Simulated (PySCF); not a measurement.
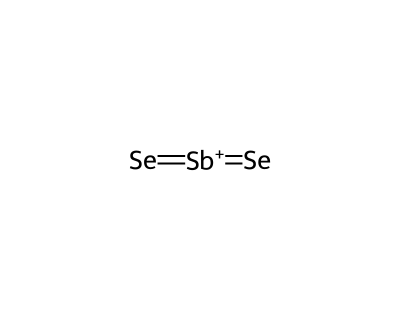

The species has charge +1 and is a spin singlet.

> Write the SMILES.

[Se]=[Sb+]=[Se]

> What is the molecular formula?

SbSe2, charge +1.

> An optimisation with PBE0/def2-TZVP with core potentials gave a structure of which point group?

D∞h.

The parts below concern this one geometry. Atoms keep their numbers from picture to picture. Computed geometry: PBE0/def2-TZVP with core potentials optimisation.

**Electronic properties**

Properties computed with RKS-based PBE0, Sb def2-TZVP with ECP28, Se def2-TZVP; scalar-relativistic core potentials; density fitting (PySCF 2.14.0).

> Estimate the harmonic zero-point energy.

4.9 kJ/mol.

> What is the HOMO energy (Kohn–Sham orbital)?

−12.99 eV.

> What is the LUMO energy (Kohn–Sham orbital)?

−9.13 eV.

> What is the ideal-gas entropy at 298 K (rigid rotor, harmonic)?

306.2 J/(mol K).

**Vibrations**

Harmonic vibrations computed with RKS-based PBE0, Sb def2-TZVP with ECP28, Se def2-TZVP; scalar-relativistic core potentials; density fitting (PySCF 2.14.0) at a stationary point of the same level.

> How many vibrational modes are there, and where do they lie?

4 modes: 59, 59, 278, 422 cm⁻¹.

**Charges**

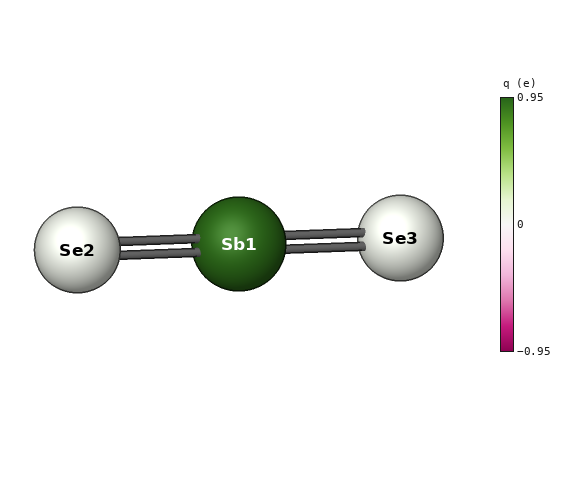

Atoms are coloured by their atomic polar tensor charges. Level of theory: RKS-based PBE0, Sb def2-TZVP with ECP28, Se def2-TZVP; scalar-relativistic core potentials; density fitting (PySCF 2.14.0).

Give the atomic polar tensor charges atom by atom.

| atom | value (e) |
| --- | --- |
| Sb1 | 0.91 |
| Se2 | 0.04 |
| Se3 | 0.04 |

Timing: the PySCF run behind this (3 atoms in its input) took 25 s of wall time on 4 threads (processor not recorded).
